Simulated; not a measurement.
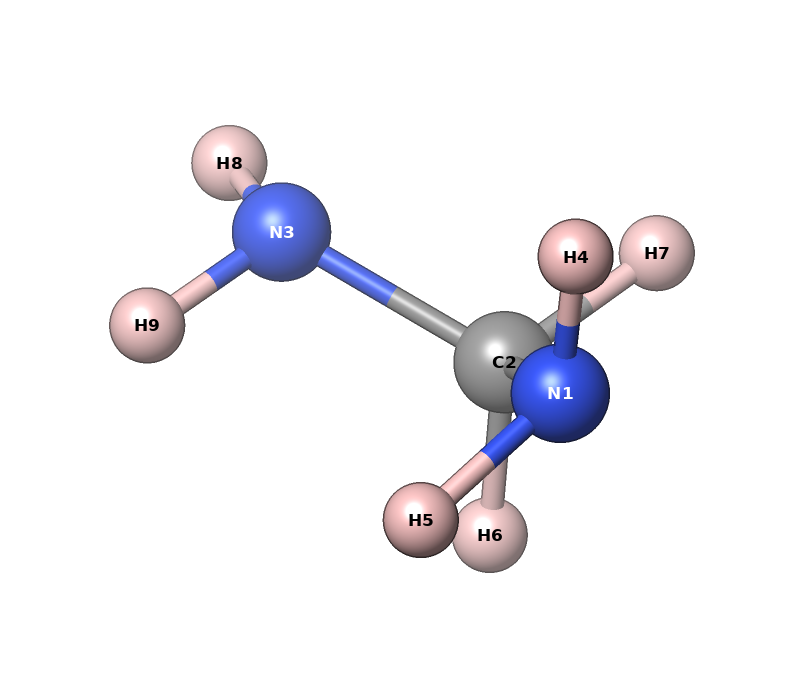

The picture comes from a calculation with the program.

C2 lies behind N1. The molecule seen a little off the N1–C2 bond, N1 in front. Atoms fade into the background with distance from the viewer. Geometry: atoms displaced at random (about 0.05 Å) from a stationary point of GFN2-xTB.

What is the torsion angle H4–N1–C2–N3? The sign is positive where the front bond must turn clockwise to cover the back bond.

Answer. −59°, synclinal (gauche).

Time and hardware: the CCSD(T)/def2-TZVPP run behind this (9 atoms in its input) took 1.7 min of wall time on 4 threads (processor not recorded). The program was a development build.
